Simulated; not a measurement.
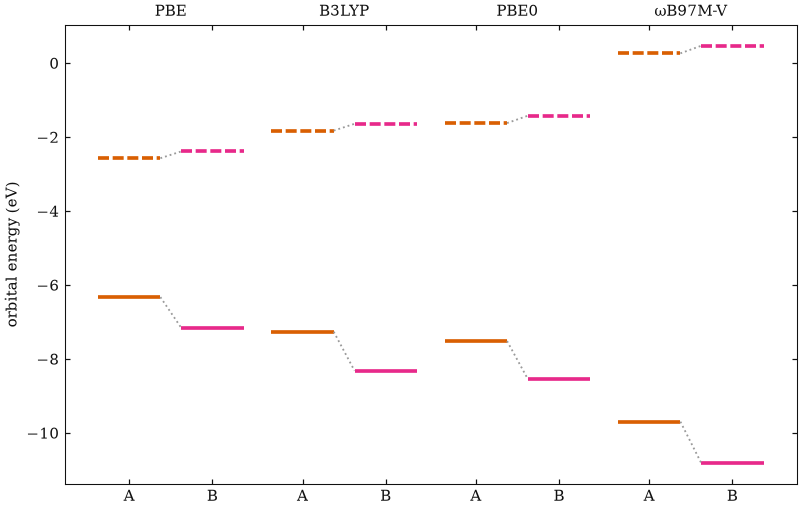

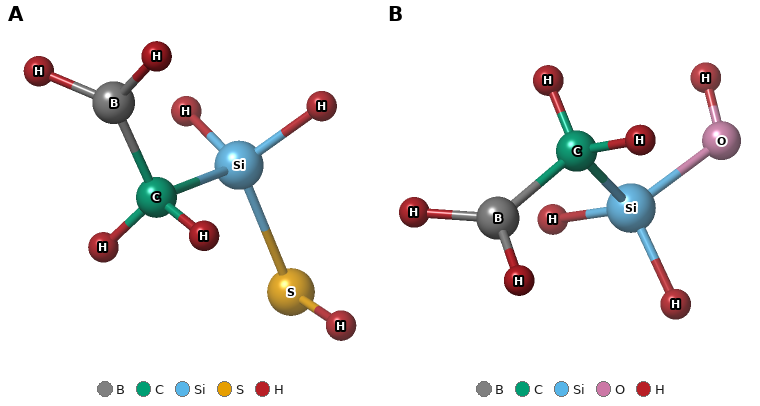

One change: A, CH₇BSSi (SMILES BC[SiH2]S), becomes B, CH₇BOSi (SMILES BC[SiH2]O). SH on Si is replaced by OH. HOMO (solid) and LUMO (dashed) computed in def2-TZVPP at PBE0-D4/def2-TZVP geometries, both minima by their frequencies, gas phase. Empty levels above zero depend strongly on the basis.

What does the change do to HOMO and LUMO?

Answer. PBE: the HOMO falls by 0.83 eV, the LUMO rises by 0.18 eV, and the separation goes from 3.76 to 4.77 eV. B3LYP: the HOMO falls by 1.05 eV, the LUMO rises by 0.18 eV, and the separation goes from 5.44 to 6.68 eV. PBE0: the HOMO falls by 1.03 eV, the LUMO rises by 0.20 eV, and the separation goes from 5.89 to 7.12 eV. ωB97M-V: the HOMO falls by 1.12 eV, the LUMO rises by 0.20 eV, and the separation goes from 9.96 to 11.28 eV.

Do the functionals agree on the effect?

Answer. They agree on the direction for both levels; the HOMO shift lies between −1.12 and −0.83 eV and the LUMO shift between 0.18 and 0.20 eV, while the separations themselves differ by up to 6.5 eV between functionals.

Caveats: one conformer of each flexible molecule.
